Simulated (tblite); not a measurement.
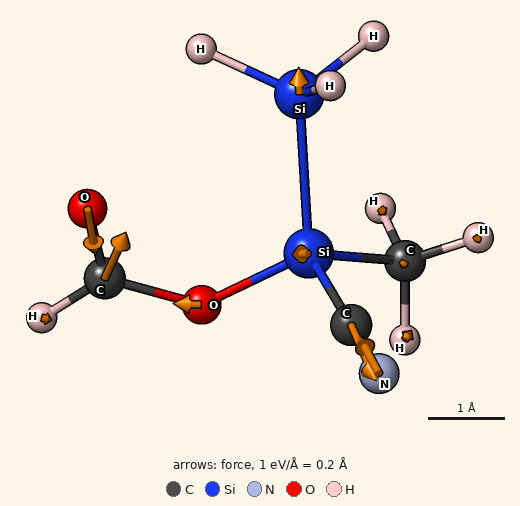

Starting geometry of C₃H₇NO₂Si₂ with the computed forces as orange arrows. The picture is a ball-and-stick view, seen at a tilt.

Computed with tblite, GFN2-xTB geometry optimisation, gas phase. 

Question: What follows when this structure is relaxed?

Answer: It isn't relaxed: the largest force vector, on a C atom, is 6.11 eV/Å. The final displacements have little in common with the starting forces (cosine between the two patterns 0.08). The atom that moves furthest after the best rigid fit is an H atom (1.41 Å). Largest moves by element: H 1.41 Å, O 0.50 Å, N 0.37 Å, C 0.34 Å, Si 0.30 Å. Near-neighbour distances that change, for instance: O–Si 3.214 → 2.723 Å, Si–Si 2.208 → 2.319 Å, C–Si 1.800 → 1.878 Å, C–O 1.367 → 1.295 Å. Bond angles that change, for instance: C–Si–Si 106.8° → 123.4°, C–Si–O 110.0° → 98.7°, O–C–H 120.9° → 111.7°. Among other motions, groups turn about Si–Si by about 55°, O–Si by about 20°. Over 154 geometry steps the energy falls by 87.1 kJ/mol.

The GFN2-xTB geometry optimisation behind this (15 atoms in its input) took 2.1 s (wall time) on one thread of Arm Neoverse N1, with a peak memory of 0.18 GiB. The host was shared with other jobs, which can slow a run.
